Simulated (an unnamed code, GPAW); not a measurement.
## Screening of a field by a 8-layer slab of Au(100)

Aim: the dipole that a field along the normal induces in a 8-layer slab of Au(100).

Main program and level: GPAW 26.7.0 and the unnamed code; unnamed-code plane waves; slab in vacuum with a dipole correction, relaxation, in the first sound run; inputs show where later runs differ.

**1. The structure**

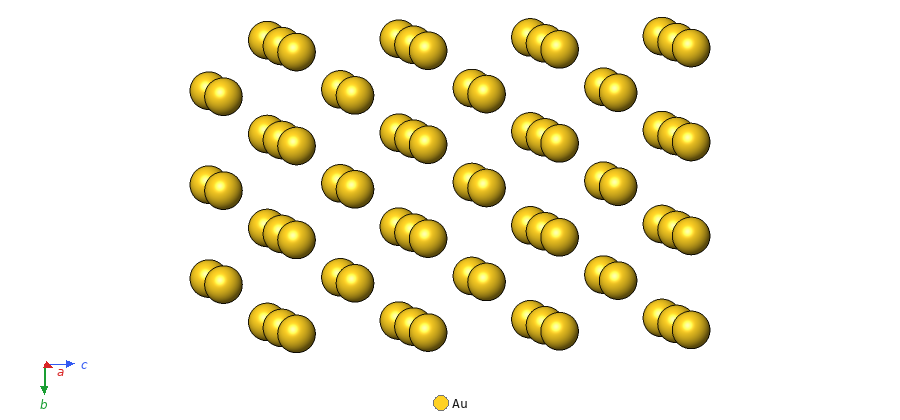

The starting structure, seen from the side, with the c axis across the page (gold yellow). 2×3×1 cells are drawn. Some periodic images of atoms are drawn too.

The cell holds 8 atoms: 8 Au. Cell: a = 2.885 Å, b = 2.885 Å, c = 30.280 Å, α = 90.0°, β = 90.0°, γ = 90.0°. Vacuum lies along c.

**2. Relaxation**

The atoms are relaxed first, since the surface dipole, and with it the work function, follows the positions of the outer layers. The lowest 4 atoms are held at bulk positions and keep their forces.

Input file input.yaml:

```yaml
crystal:
  lattice:
    - [2.8849956672, 0.0, 0.0]
    - [0.0, 2.8849956672, 0.0]
    - [0.0, 0.0, 30.28]
  atoms:
    - { symbol: Au, position: [0.5, 0.5, 0.2642007926] }
    - { symbol: Au, position: [0.0, 0.0, 0.3315719947] }
    - { symbol: Au, position: [0.5, 0.5, 0.3989431968] }
    - { symbol: Au, position: [0.0, 0.0, 0.4663143989] }
    - { symbol: Au, position: [0.5, 0.5, 0.5336856011] }
    - { symbol: Au, position: [0.0, 0.0, 0.6010568032] }
    - { symbol: Au, position: [0.5, 0.5, 0.6684280053] }
    - { symbol: Au, position: [0.0, 0.0, 0.7357992074] }
kpoints:
  mp_grid: { grid: [11, 11, 1] }
hamiltonian:
  xc: pbe
scf:
  occupations: { method: fermi_dirac, width: 0.1 }
efield:
  axis: 3
  dipole_correction: true
  ramp_width: 0.05
relax:
  f_tol: 0.02
  max_steps: 60
  constraints: [{ sites: [0, 1, 2, 3] }]
output:
  write_potential: true
  write_density: true
  volumetric_format: npy
```

Run with:

```bash
$ dft run input.yaml --threads 4 --pin off --max-ram 8192MiB --backend cpu --events-out ev --progress --plain --runs-dir out
```

Numbers of over 12 decimals in the logs are rounded to 6 here.

Log:

```text
Engine: dft, x86_64-unknown-linux-gnu
Pseudopotentials: kind: paw
Pseudopotential: Au, paw, valence charge 19, recommended cutoff 420 eV (normal), Au.paw
Functional definition: PBE
  parameter kappa = 0.804
  parameter beta = 0.066725
  exchange = pbe_x(kappa = kappa, mu = beta*pi^2/3)
  correlation = pbe_c(beta = beta)
Crystal: 8 atoms, lattice volume = 252.026 Å³
Basis set: ecut = 420 eV, 4905 PW (Γ), exchange–correlation on 40×40×432 points (8 copies of the dense FFT grid, shifted against one another)
Bands: 92, of which v1, the nominal top of the filled ones, is band 76 counted from 1 (75 counted from 0)
Symmetry: 8 space group operations
k-points: 21 of 121
Non-local potential: Au, projectors of the file, l = 0: 3, l = 1: 2, l = 2: 2, l = 3: 1
PAW form: soft (Blöchl's): semilocal exchange-correlation on the pseudo side does not see the compensation charge
PAW one-centre angular grid: Au, 590 points (default); XC on 64 Gauss nodes
Initial density: superposition of atomic densities (neutral atoms: chi_scale 0, normalization atom), corrected by the library's trained network
Initial wavefunctions: pseudopotential atomic-orbital guess
Functional: x = pbe(κ = 0.804, μ = 0.219515), c = pbe(β = 0.066725)
SCF iter   1: F=—  HF=-105193.702477 eV  |F-HF|=—  |Δ(HF+E_count)|=         —  Δρ=4.13e-3  dr2=1.69e0  ethr=1.77e-3  p=0.000 e·Å  D=4.07e-13 V/Å  ΔV_dip=-0.00 eV  dr2_dipole=6.56e-7  V_vac-E_F(+/−)=4.61/4.61 eV  ⟨swp⟩=6.8  Hψ=7649  notcnv=0  defer=82
efield: sawtooth ramp at fractional position 0.9750 (placed from the atoms, in the widest stretch of the axis that holds none; the zero of the levels goes with the place), width 0.0500; the density the first Hamiltonian is built on has a dipole p = 0.000 e·Å; the dipole correction subtracts the counter field D = 4.07e-13 V/Å, which shifts the + side's vacuum level by -0.00 eV against the − side's; the planar-averaged density in the ramp window peaks in size at 2.3e-5 e/Å³
preconditioner: auto → LDOS  [metal: Δε(μ)=0.114 eV  Ē_g=9.569 eV  σ=0.100 eV  W_gap=0.26  n_scr=68 (ndim 8)  ℏωp=21.9 eV  f_vac=0.428  D(μ)=1.97/eV (n_scr^D=10)  β→1.0]
SCF iter   2: F=—  HF=-105193.649776 eV  |F-HF|=—  |Δ(HF+E_count)|=   5.27e-2  Δρ=1.90e-3  dr2=9.12e-2  ethr=1.11e-3  p=-0.000 e·Å  D=-2.31e-6 V/Å  ΔV_dip=0.00 eV  dr2_dipole=1.18e-6  V_vac-E_F(+/−)=5.25/5.25 eV  ⟨swp⟩=1.7  Hψ=2268  notcnv=0  defer=144
SCF iter   3: F=—  HF=-105193.645443 eV  |F-HF|=—  |Δ(HF+E_count)|=   4.33e-3  Δρ=8.35e-4  dr2=5.32e-3  ethr=6.00e-5  p=0.000 e·Å  D=8.10e-6 V/Å  ΔV_dip=-0.00 eV  dr2_dipole=4.44e-8  V_vac-E_F(+/−)=5.06/5.07 eV  ⟨swp⟩=2.0  Hψ=2374  notcnv=0  defer=145
SCF iter   4: F=—  HF=-105193.644710 eV  |F-HF|=—  |Δ(HF+E_count)|=   7.33e-4  Δρ=2.64e-4  dr2=3.30e-4  ethr=3.50e-6  p=-0.000 e·Å  D=-2.06e-6 V/Å  ΔV_dip=0.00 eV  dr2_dipole=7.53e-9  V_vac-E_F(+/−)=5.12/5.12 eV  ⟨swp⟩=2.3  Hψ=2982  notcnv=0  defer=142
SCF iter   5: F=—  HF=-105193.644661 eV  |F-HF|=—  |Δ(HF+E_count)|=   4.89e-5  Δρ=5.68e-5  dr2=1.24e-5  ethr=2.17e-7  p=-0.000 e·Å  D=-2.84e-7 V/Å  ΔV_dip=0.00 eV  dr2_dipole=1.01e-9  V_vac-E_F(+/−)=5.11/5.11 eV  ⟨swp⟩=2.7  Hψ=3292  notcnv=0  defer=141
SCF iter   6: F=-105193.644660 eV  HF=-105193.644661 eV  |F-HF|=3.01e-7  |Δ(HF+E_count)|=   7.16e-7  Δρ=1.94e-5  dr2=1.15e-6  ethr=6.58e-9  p=-0.000 e·Å  D=-1.93e-7 V/Å  ΔV_dip=0.00 eV  dr2_dipole=1.96e-10  V_vac-E_F(+/−)=5.11/5.11 eV  ⟨swp⟩=12.9  Hψ=16742  notcnv=0
SCF 1 converged in 6 iterations: F = -105193.644660 eV  dr2 = 1.15e-6
  greatest PAW one-centre occupation: 1.000 electrons in one spin orbital (limit 2), on the Au atom at site 2 (counted from 0), in its partial waves of l = 0
relax step   1: F+E_penalty+E_count = -105193.64466037 eV  Δ(F+E_penalty+E_count) = +0.000e0 eV  max|allowed force component| = 3.183e-1 eV/Å  Δτ_max = 0.0000 Å  (6 SCF iters, dr2 threshold 1.00e-5 eV, accepted)
Initial density: handed on by an earlier stage of this run
Initial wavefunctions: those handed on with the density
iter 1 solved again at ethr=7.04e-5 eV; its pass at ethr=3.10e-3 eV (dr2=1.07e-1 eV) is discarded
SCF iter   1: F=—  HF=-105193.723846 eV  |F-HF|=—  |Δ(HF+E_count)|=         —  Δρ=5.56e-3  dr2=1.05e-1  ethr=7.04e-5  p=-0.000 e·Å  D=-1.64e-6 V/Å  ΔV_dip=0.00 eV  dr2_dipole=2.15e-3  V_vac-E_F(+/−)=5.13/5.13 eV  ⟨swp⟩=2.0  Hψ=7666  notcnv=0  defer=134
efield: sawtooth ramp at fractional position 0.9750 (handed on by an earlier solve), width 0.0500; the density the first Hamiltonian is built on has a dipole p = -0.000 e·Å; the dipole correction subtracts the counter field D = -1.64e-6 V/Å, which shifts the + side's vacuum level by +0.00 eV against the − side's; the planar-averaged density in the ramp window peaks in size at 1.8e-5 e/Å³
preconditioner: auto → LDOS  [metal: Δε(μ)=0.048 eV  Ē_g=9.629 eV  σ=0.100 eV  W_gap=0.12  n_scr=68 (ndim 8)  ℏωp=21.9 eV  f_vac=0.423  D(μ)=2.02/eV (n_scr^D=10)  β→1.0]
SCF iter   2: F=—  HF=-105193.724279 eV  |F-HF|=—  |Δ(HF+E_count)|=   4.33e-4  Δρ=3.94e-3  dr2=1.16e-1  ethr=6.90e-5  p=0.008 e·Å  D=5.99e-3 V/Å  ΔV_dip=-0.18 eV  dr2_dipole=1.86e-2  V_vac-E_F(+/−)=4.93/5.11 eV  ⟨swp⟩=2.2  Hψ=3092  notcnv=0  defer=134
SCF iter   3: F=—  HF=-105193.702310 eV  |F-HF|=—  |Δ(HF+E_count)|=   2.20e-2  Δρ=8.14e-4  dr2=2.86e-3  ethr=6.90e-5  p=-0.002 e·Å  D=-1.36e-3 V/Å  ΔV_dip=0.04 eV  dr2_dipole=2.19e-4  V_vac-E_F(+/−)=5.15/5.11 eV  ⟨swp⟩=2.0  Hψ=2963  notcnv=0  defer=134
SCF iter   4: F=—  HF=-105193.701806 eV  |F-HF|=—  |Δ(HF+E_count)|=   5.04e-4  Δρ=3.56e-4  dr2=6.20e-4  ethr=1.88e-6  p=-0.001 e·Å  D=-4.07e-4 V/Å  ΔV_dip=0.01 eV  dr2_dipole=5.73e-5  V_vac-E_F(+/−)=5.12/5.11 eV  ⟨swp⟩=2.8  Hψ=3364  notcnv=0  defer=146
SCF iter   5: F=—  HF=-105193.701683 eV  |F-HF|=—  |Δ(HF+E_count)|=   1.23e-4  Δρ=1.38e-4  dr2=7.51e-5  ethr=4.08e-7  p=-0.001 e·Å  D=-7.78e-4 V/Å  ΔV_dip=0.02 eV  dr2_dipole=8.63e-6  V_vac-E_F(+/−)=5.13/5.11 eV  ⟨swp⟩=2.0  Hψ=2576  notcnv=0  defer=146
SCF iter   6: F=-105193.701663 eV  HF=-105193.701667 eV  |F-HF|=3.76e-6  |Δ(HF+E_count)|=   1.63e-5  Δρ=2.93e-5  dr2=4.29e-6  ethr=4.17e-9  p=-0.001 e·Å  D=-9.54e-4 V/Å  ΔV_dip=0.03 eV  dr2_dipole=6.43e-7  V_vac-E_F(+/−)=5.14/5.11 eV  ⟨swp⟩=12.0  Hψ=17974  notcnv=0
SCF 2 converged in 6 iterations: F = -105193.701663 eV  dr2 = 4.29e-6
  greatest PAW one-centre occupation: 1.000 electrons in one spin orbital (limit 2), on the Au atom at site 5 (counted from 0), in its partial waves of l = 0
[...]
SCF iter   3: F=—  HF=-105193.726246 eV  |F-HF|=—  |Δ(HF+E_count)|=   2.25e-2  Δρ=8.78e-4  dr2=3.09e-3  ethr=8.20e-5  p=-0.003 e·Å  D=-2.07e-3 V/Å  ΔV_dip=0.06 eV  dr2_dipole=1.13e-4  V_vac-E_F(+/−)=5.17/5.11 eV  ⟨swp⟩=2.0  Hψ=2866  notcnv=0  defer=148
SCF iter   4: F=—  HF=-105193.725710 eV  |F-HF|=—  |Δ(HF+E_count)|=   5.36e-4  Δρ=4.34e-4  dr2=8.66e-4  ethr=2.03e-6  p=-0.001 e·Å  D=-6.25e-4 V/Å  ΔV_dip=0.02 eV  dr2_dipole=1.01e-4  V_vac-E_F(+/−)=5.12/5.10 eV  ⟨swp⟩=3.0  Hψ=3560  notcnv=0  defer=148
SCF iter   5: F=—  HF=-105193.725448 eV  |F-HF|=—  |Δ(HF+E_count)|=   2.63e-4  Δρ=2.17e-4  dr2=1.85e-4  ethr=5.70e-7  p=-0.001 e·Å  D=-1.01e-3 V/Å  ΔV_dip=0.03 eV  dr2_dipole=2.06e-5  V_vac-E_F(+/−)=5.14/5.10 eV  ⟨swp⟩=2.0  Hψ=2550  notcnv=0  defer=146
SCF iter   6: F=—  HF=-105193.725412 eV  |F-HF|=—  |Δ(HF+E_count)|=   3.60e-5  Δρ=4.89e-5  dr2=1.37e-5  ethr=1.22e-7  p=-0.002 e·Å  D=-1.23e-3 V/Å  ΔV_dip=0.04 eV  dr2_dipole=2.49e-6  V_vac-E_F(+/−)=5.14/5.10 eV  ⟨swp⟩=2.0  Hψ=2793  notcnv=0  defer=146
SCF iter   7: F=-105193.725409 eV  HF=-105193.725409 eV  |F-HF|=2.71e-7  |Δ(HF+E_count)|=   2.51e-6  Δρ=1.01e-5  dr2=4.07e-7  ethr=7.87e-10  p=-0.002 e·Å  D=-1.29e-3 V/Å  ΔV_dip=0.04 eV  dr2_dipole=6.21e-8  V_vac-E_F(+/−)=5.14/5.10 eV  ⟨swp⟩=11.2  Hψ=17102  notcnv=0
SCF 3 converged in 7 iterations: F = -105193.725409 eV  dr2 = 4.07e-7
  greatest PAW one-centre occupation: 1.000 electrons in one spin orbital (limit 2), on the Au atom at site 4 (counted from 0), in its partial waves of l = 0
relax step   3: F+E_penalty+E_count = -105193.72540879 eV  Δ(F+E_penalty+E_count) = -2.375e-2 eV  max|allowed force component| = 3.447e-2 eV/Å  Δτ_max = 0.1711 Å  (7 SCF iters, dr2 threshold 1.20e-6 eV, accepted)
SCF iter   1: F=—  HF=-105193.726068 eV  |F-HF|=—  |Δ(HF+E_count)|=         —  Δρ=6.28e-4  dr2=1.41e-3  ethr=8.77e-6  p=-0.002 e·Å  D=-1.29e-3 V/Å  ΔV_dip=0.04 eV  dr2_dipole=5.53e-5  V_vac-E_F(+/−)=5.15/5.11 eV  ⟨swp⟩=3.4  Hψ=4098  notcnv=0  defer=148
efield: sawtooth ramp at fractional position 0.9750 (handed on by an earlier solve), width 0.0500; the density the first Hamiltonian is built on has a dipole p = -0.002 e·Å; the dipole correction subtracts the counter field D = -1.29e-3 V/Å, which shifts the + side's vacuum level by +0.04 eV against the − side's; the planar-averaged density in the ramp window peaks in size at 2.0e-5 e/Å³
preconditioner: auto → LDOS  [metal: Δε(μ)=0.129 eV  Ē_g=9.547 eV  σ=0.100 eV  W_gap=0.31  n_scr=68 (ndim 8)  ℏωp=21.9 eV  f_vac=0.416  D(μ)=2.02/eV (n_scr^D=10)  β→1.0]
SCF iter   2: F=—  HF=-105193.726025 eV  |F-HF|=—  |Δ(HF+E_count)|=   4.32e-5  Δρ=4.41e-4  dr2=1.47e-3  ethr=9.30e-7  p=-0.001 e·Å  D=-5.20e-4 V/Å  ΔV_dip=0.02 eV  dr2_dipole=4.23e-4  V_vac-E_F(+/−)=5.12/5.10 eV  ⟨swp⟩=2.8  Hψ=3478  notcnv=0  defer=148
SCF iter   3: F=—  HF=-105193.725775 eV  |F-HF|=—  |Δ(HF+E_count)|=   2.50e-4  Δρ=8.91e-5  dr2=4.49e-5  ethr=9.30e-7  p=-0.002 e·Å  D=-1.29e-3 V/Å  ΔV_dip=0.04 eV  dr2_dipole=1.21e-5  V_vac-E_F(+/−)=5.14/5.10 eV  ⟨swp⟩=2.0  Hψ=2756  notcnv=0  defer=148
SCF iter   4: F=—  HF=-105193.725661 eV  |F-HF|=—  |Δ(HF+E_count)|=   1.14e-4  Δρ=4.46e-5  dr2=9.99e-6  ethr=2.95e-8  p=-0.002 e·Å  D=-1.18e-3 V/Å  ΔV_dip=0.04 eV  dr2_dipole=3.24e-6  V_vac-E_F(+/−)=5.14/5.10 eV  ⟨swp⟩=3.0  Hψ=3379  notcnv=0  defer=148
SCF iter   5: F=—  HF=-105193.725659 eV  |F-HF|=—  |Δ(HF+E_count)|=   1.64e-6  Δρ=1.19e-5  dr2=5.82e-7  ethr=6.57e-9  p=-0.002 e·Å  D=-1.26e-3 V/Å  ΔV_dip=0.04 eV  dr2_dipole=8.70e-8  V_vac-E_F(+/−)=5.14/5.10 eV  ⟨swp⟩=2.0  Hψ=2733  notcnv=0  defer=148
SCF iter   6: F=-105193.725659 eV  HF=-105193.725659 eV  |F-HF|=4.41e-9  |Δ(HF+E_count)|=   1.07e-7  Δρ=2.32e-6  dr2=2.39e-8  ethr=6.58e-11  p=-0.002 e·Å  D=-1.27e-3 V/Å  ΔV_dip=0.04 eV  dr2_dipole=4.86e-10  V_vac-E_F(+/−)=5.14/5.10 eV  ⟨swp⟩=11.5  Hψ=14887  notcnv=0
SCF 4 converged in 6 iterations: F = -105193.725659 eV  dr2 = 2.39e-8
relax step   4: F+E_penalty+E_count = -105193.72565895 eV  Δ(F+E_penalty+E_count) = -2.502e-4 eV  max|allowed force component| = 3.894e-3 eV/Å  Δτ_max = 0.0181 Å  (6 SCF iters, accepted)
NSCF: frozen V_eff on 21 k-points
the band table was solved once a step of the walk had ended and its energy, with any forces and stress, was formed, with the checks that follow a solve (10462 applications of the Hamiltonian). They found nothing against the state; the energy, forces and stress were not computed again (output.eigenvalues in the input reference)
WARN: The output density's exchange-correlation potential varies sharply where the density is thin. Do not read a vacuum level from v_tot or v_xc, or from such a field of the output density. On a cell that repeats whose density bears no net charge and no dipole along the vacuum's axis use v_es (v_loc + v_h of the components); under efield.dipole_correction with no amplitude use v_es + v_field, which holds any externa [...]
SCF converged after 6 iterations
Free energy (F): -105193.725659 eV
Harris-Foulkes:  -105193.725659 eV  (|F-HF|=4.41e-9)
Internal energy: -105193.658352 eV  (E = F + TS)
E sigma→0 (E₀):  -105193.692005 eV
Entropy (-TS):   -0.067307 eV (-8.413 meV/atom)
Fermi energy:    8.747923 eV
Dipole field:    D = -0.001294 V/Å  (p = -0.001802 e·Å, saw-weighted, corrected)
Work function:   Φ+ = 5.1427 eV   Φ− = 5.1035 eV
Levels:          The Fermi level and band energies are counted from a zero that moves with the ramp; work functions are not
--- Per-component energies (eV) ---
  E_band       = -3420.047568
  E_kinetic    = 4836.163212
  E_local      = -268730.734020  (includes V_loc(G=0)·N_el)
  E_nonlocal   = 595.165411
  E_hartree    = 132485.737674
  E_xc         = -1821.380992
  E_vxc        = -2198.036263  (∫ρ·V_xc dr)
  E_paw        = -77654.719000  (= ΣΔE_a)
  E_vpaw       = -2894.154527  (= ΣTr[D̂ρ^β])
  E_aug_tail   = 0.011600  (compensation charges beyond the density's cutoff)
  E_efield     = 0.000001  (sawtooth field / dipole correction)
  E_vefield    = 0.024944  (∫n·V_field dr)
  E_ewald      = 105096.097762
  E_smearing   = -0.067307  (= −TS)
  E_closure    = -0.000000  (closes the sum)
  Σ components = -105193.725659   (vs F -105193.725659, Δ=0.00e0)
--- Forces (eV/Å), atoms counted from 1 ---
  atom   1  Au    -0.00000000     0.00000000    -0.32050732
  atom   2  Au    -0.00000000     0.00000000    -0.13785268
  atom   3  Au    -0.00000000     0.00000000     0.00277192
  atom   4  Au     0.00000000     0.00000000     0.45397123
  atom   5  Au     0.00000000     0.00000000     0.00006479
  atom   6  Au     0.00000000     0.00000000     0.00042211
  atom   7  Au    -0.00000000     0.00000000     0.00389375
  atom   8  Au    -0.00000000     0.00000000    -0.00290674
  max |Σ_I F_I| component: 1.43e-4 eV/Å
--- Band table (eV; the first three rows and the last of 21) ---
  k-point 0: bands = [... 72 lower, 6.9097, 6.9097, 6.9140, 6.9736, 7.0730, 7.0730, 7.5261, 9.2276, ... 12 higher]
  k-point 1: bands = [... 72 lower, 6.7054, 6.8133, 6.8627, 6.9971, 7.0557, 7.0741, 8.1705, 9.6771, ... 12 higher]
  k-point 2: bands = [... 72 lower, 6.7274, 6.7684, 6.8601, 6.9974, 7.0135, 7.7730, 9.1083, 10.6149, ... 12 higher]
  k-point 20: bands = [... 72 lower, 9.7369, 10.6620, 10.7855, 11.7280, 11.7383, 12.5742, 12.9989, 13.1719, ... 12 higher]
--- Relaxed structure (4 steps of the walk, 4 accepted, 0 SCFs on fresh bases) ---
  F+E_penalty+E_count = -105193.72565895 eV   max|allowed force component| = 3.894e-3 eV/Å
  atoms:
    - { symbol: Au, position: [0.500000, 0.500000, 0.264201] }
    - { symbol: Au, position: [0.0, 0.0, 0.331572] }
    - { symbol: Au, position: [0.500000, 0.500000, 0.398943] }
    - { symbol: Au, position: [0.0, 0.0, 0.466314] }
    - { symbol: Au, position: [0.500000, 0.500000, 0.537302] }
    - { symbol: Au, position: [0, 0.0, 0.608075] }
    - { symbol: Au, position: [0.500000, 0.500000, 0.678651] }
    - { symbol: Au, position: [0, 0.0, 0.748441] }
```

Elapsed: 28 s, on 4 threads of Intel Xeon Platinum 8488C (Sapphire Rapids), shared host; peak memory 0.99 GiB.

Step by step:

```
step  energy less that of the first step (eV)  largest force component (eV/Å)
   1                                   0.0000                          0.3183
   2                                  -0.0570                          0.1384
   3                                  -0.0807                          0.0345
   4                                  -0.0810                          0.0039
```

The run keeps the 8 symmetry operations that it works with, so distortions that break them were not tested.

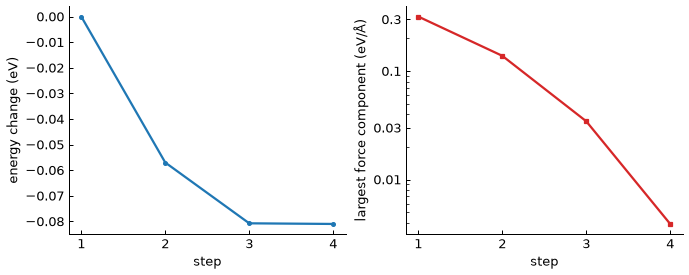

Energy and largest force along the relaxation.

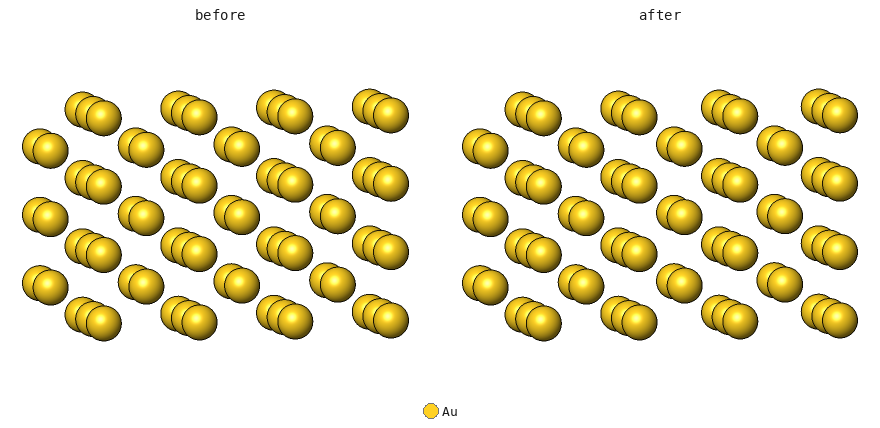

The structure before and after the relaxation, drawn at the same scale.

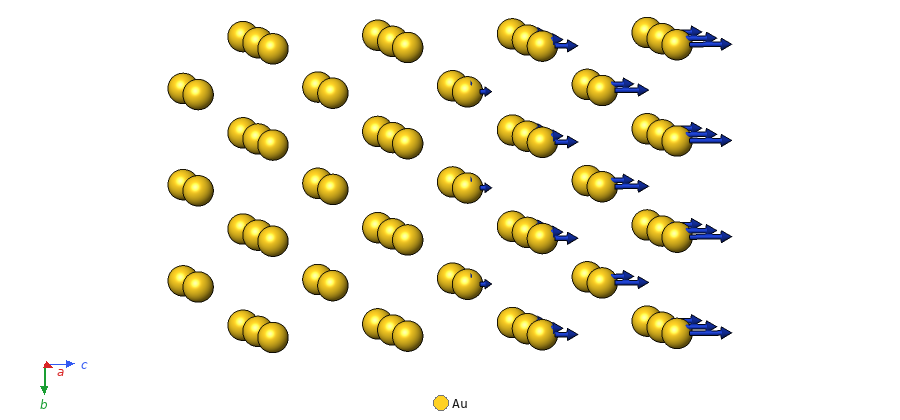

Displacements in the relaxation, exaggerated; the longest in the cell stands for 0.38 Å. 2×3×1 cells are drawn. Some periodic images of atoms are drawn too.

The atoms that moved most (Å):

```
atom     dx     dy     dz  length
 Au8  0.000  0.000  0.383   0.383
 Au7  0.000  0.000  0.310   0.310
 Au6  0.000  0.000  0.213   0.213
 Au5  0.000  0.000  0.109   0.109
```

The relaxed structure:

```
Au
1.0
     2.88500    0.00000    0.00000
     0.00000    2.88500    0.00000
     0.00000    0.00000   30.28000
Au
8
Direct
  0.50000 0.50000 0.26420
  0.00000 0.00000 0.33157
  0.50000 0.50000 0.39894
  0.00000 0.00000 0.46631
  0.50000 0.50000 0.53730
  0.00000 0.00000 0.60808
  0.50000 0.50000 0.67865
  0.00000 0.00000 0.74844
```

This step gave:

- free energy: -105193.7257 eV
- smearing term TS: 0.06731 eV
- symmetry operations: 8
- upper work function: 5.143 eV
- lower work function: 5.103 eV
- dipole along the normal: -0.001802 e·Å
- dipole field: -0.001294 V/Å
- vacuum level above: 13.89 eV
- vacuum level below: 13.85 eV

(Part 1 of 3 ends here.)

[Logs are printed without paths, hosts, clocks, repeated set-up lines and the standing remarks that a program may print on its own settings, such as how far it seeks lower states.]

[Hosts, paths, dates, database ids (printed as entryN), source tags and the programs' standing remarks are cut or masked in the printed files.]
